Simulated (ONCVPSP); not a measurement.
| Property | Result |
| --- | --- |
| Element | astatine (At) |
| Generator | ONCVPSP 4.0.1 |
| Type | optimised norm-conserving Vanderbilt (ONCV) |
| Functional | BLYP |
| Relativity | fully relativistic |
| Frozen core | [Kr] 4d10 4f14 |
| Valence charge | 25 |
| Reference configuration | 5s2 5p6 5d10 6s2 6p5 |
| Partial waves | 5s+6s: rc 1.25 bohr, ncon 4, nbas 7, qcut 9.3 1/bohr, 2 projectors; 5p+6p: rc 1.60 bohr, ncon 3, nbas 6, qcut 9.8 1/bohr, 2 projectors; 5d: rc 1.05 bohr, ncon 4, nbas 7, qcut 9.5 1/bohr, 3 projectors, debl 2.2 Ha |
| Local potential | polynomial inside 0.90 bohr (lpopt 5, dvloc0 1 Ha) |
| Core correction | polynomial model core, fcfact 0.25 |

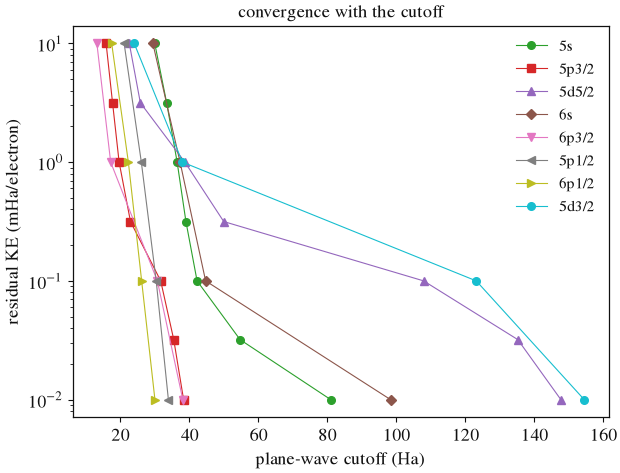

Residual kinetic energy of the pseudo-waves (the first of each channel, and further valence shells) beyond the plane-wave cutoff, as the generator prints it.

Which cutoffs does the potential need for its occupied states?

Answer. 39 Ha for 1 mHa and 123 Ha for 0.1 mHa per electron. The first is set by 5d5/2.

At which cutoff does each wave reach 1 mHa per electron?

Answer. 5d5/2: 39 Ha; 5d3/2: 38 Ha; 6s: 37 Ha; 5s: 36 Ha; 5p1/2: 26 Ha; 6p1/2: 22 Ha; 5p3/2: 20 Ha; 6p3/2: 17 Ha.

The potential isn't sound: its ghost test gives GHOST(-) flagged for d5/2 at -327.3 eV, d3/2 at -319.8 eV; GHOST(+) flagged for s at 83.7 eV, p3/2 at 248.7 eV (flags above 300 eV left out).

Cost: the ONCVPSP run behind this needed 6.6 s of wall time on one thread (processor not recorded).
